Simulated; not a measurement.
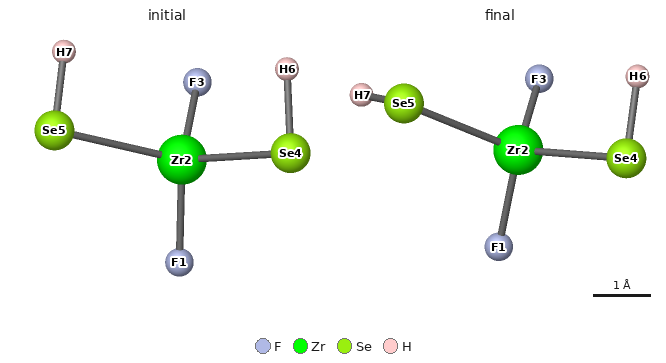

The structure of ZrH₂Se₂F₂ before (left) and after (right) a relaxation, at one scale.

The picture is a ball-and-stick view, seen at a tilt.

The start comes from PBE-D4/def2-SVP.

All numbers below come from RKS PBE0-D4/def2-TZVP.

The input:
```yaml
crystal:
  periodic: [false, false, false]
  atoms:
    - {symbol: F, position_ang: [0.302224, -2.496660, -0.526336]}
    - {symbol: Zr, position_ang: [0.210530, -0.681389, 0.029321]}
    - {symbol: F, position_ang: [1.243652, -0.131520, 1.532658]}
    - {symbol: Se, position_ang: [-2.284147, -0.259220, 0.550841]}
    - {symbol: Se, position_ang: [0.941888, 0.795442, -1.962227]}
    - {symbol: H, position_ang: [-1.833179, 0.969945, 1.266348]}
    - {symbol: H, position_ang: [1.480232, 1.735502, -0.936205]}
basis:
  gaussian: {orbitals: def2-TZVP}
hamiltonian: {xc: pbe0, dispersion: d4}
relax: {f_tol: 0.005, max_steps: 150}
```

Command:
```bash
dft run in.yaml --threads 4 --pin off --events-out ev --progress --plain --max-ram 11315MiB
```

Question: What changed between the two?

Answer: H7 moves most after the best rigid fit: 1.08 Å. By element the largest moves are H 1.08 Å, Se 0.63 Å, F 0.37 Å, Zr 0.21 Å. Among the contacts that change: Zr2–Se4 2.583 → 2.560 Å, Se4–H6 1.492 → 1.475 Å, Zr2–F3 1.905 → 1.889 Å, Zr2–Se5 2.585 → 2.570 Å. Bond angles that change, for instance: F1–Zr2–F3 118.7° → 111.2°, Se4–Zr2–Se5 109.6° → 104.5°, F1–Zr2–Se4 105.2° → 109.8°. Among other motions, groups turn about Zr2–Se5 by about 75°. After 34 accepted moves (39 points after the start) the energy has fallen by 0.030 eV. The largest force component goes from 0.44 to 0.0042 eV/Å. The line search rejected the trial steps at points 4, 6, 13, 14, 27 of the run, counted from 0. The forces were under the threshold at step 36 (counted from 0), but the run went on from there.

The PBE0-D4/def2-TZVP relaxation behind this (7 atoms in its input) took 4.3 min of wall time on 4 threads of Arm Neoverse V2. The host was shared, so the time is rough. The program was a development build.
